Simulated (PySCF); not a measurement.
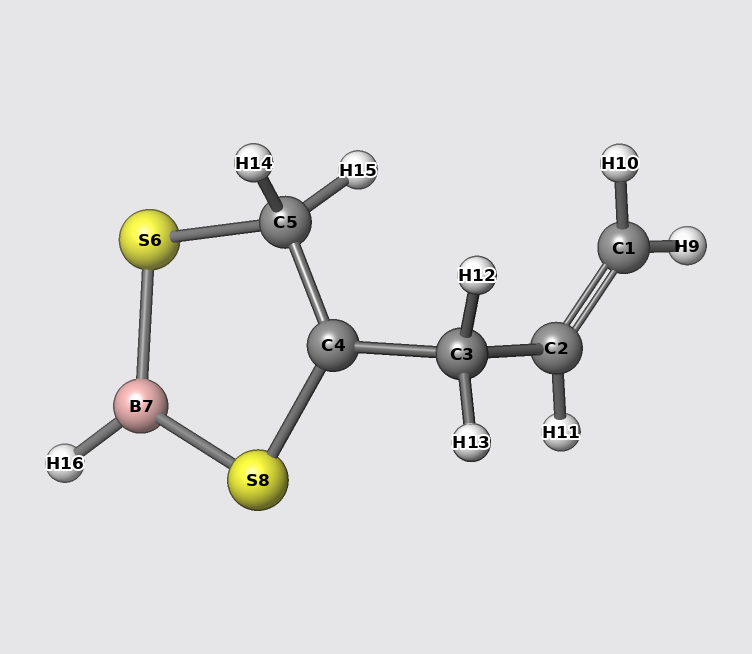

Charge 0, doublet. The computed structure is the end point of a GFN2-xTB optimisation. No frequency run is at hand to confirm it as a minimum. Level of theory: UKS B3LYP, pcH-1 on B C H S, non-relativistic (PySCF 2.14.0).

Give the isotropic hyperfine couplings (Fermi-contact term alone) of C1, C2, C3, C4, C5, S6, B7, S8, H9, H10, H11, H12, H13, H14, H15, H16.

```csv
atom,isotope,a_iso (MHz)
C1,13C,3.0
C2,13C,50.2
C3,13C,−21.9
C4,13C,112.3
C5,13C,−29.7
S6,33S,1.8
B7,11B,3.1
S8,33S,1.3
H9,1H,2.5
H10,1H,0.4
H11,1H,−2.3
H12,1H,33.3
H13,1H,20.7
H14,1H,116.9
H15,1H,100.7
H16,1H,−5.7
```

The geometry is semi-empirical. Around B such bond lengths and angles can be off by a tenth of an ångström or more and by several degrees, and values that hang on the shape move with them.

The PySCF run behind this (16 atoms in its input) needed 1.9 min of wall time on one thread of Arm Neoverse V1, with a peak memory of 1 GiB. The host was shared with other jobs.
